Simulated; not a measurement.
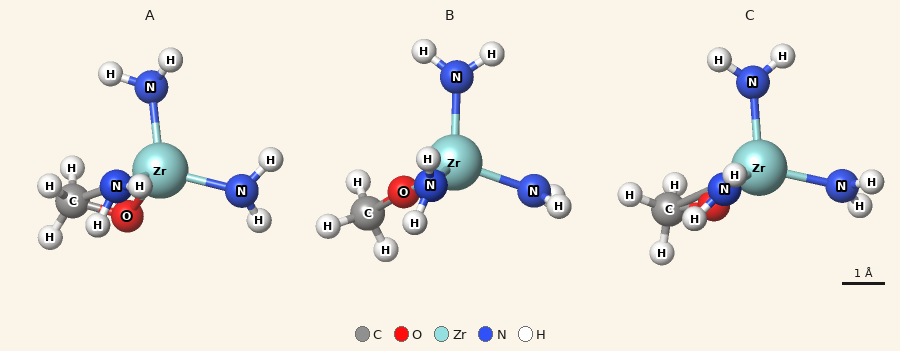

3 geometries from one relaxation of CH9N3OZr, in shuffled order. Style: ball-and-stick. Shown at a tilt.

The start comes from GFN2-xTB.

Method: RKS PBE0-D4/def2-TZVP. (force threshold 0.005 eV/Å; at most 150 steps)

Q: Put them in the order of the run, from the start to the converged end.

A: A, C, B. They are steps 0, 7, 41, at +73.4 kJ/mol, +5.21 kJ/mol relative to the last. Over 37 accepted moves (41 points after the start) the energy falls by 73.4 kJ/mol. The largest force component goes from 1.2 to 0.00061 eV/Å. The line search rejected the trial steps at points 11, 16, 17, 39 of the run, counted from 0. The forces were under the threshold at step 21 (counted from 0), but the run went on from there. An H atom moves most after the best rigid fit: 1.37 Å. Largest moves by element: H 1.37 Å, O 0.85 Å, N 0.62 Å, C 0.49 Å, Zr 0.34 Å. Among the contacts that change: C–Zr 2.781 → 3.314 Å, O–Zr 1.906 → 1.928 Å, H–N 1.029 → 1.010 Å, C–O 1.399 → 1.385 Å. Among the angles between lasting bonds that change: C–O–Zr 113.7° → 179.9°, Zr–N–H 111.7° → 126.1°, Zr–N–H 114.3° → 126.1°.

The PBE0-D4/def2-TZVP relaxation behind this (15 atoms in its input) took 3.6 min of wall time on 4 threads of Arm Neoverse V2. The command was `dft run in.yaml --threads 4 --pin off --events-out ev --progress --plain --max-ram 11315MiB`. The host was shared with other jobs. The program was a development build.
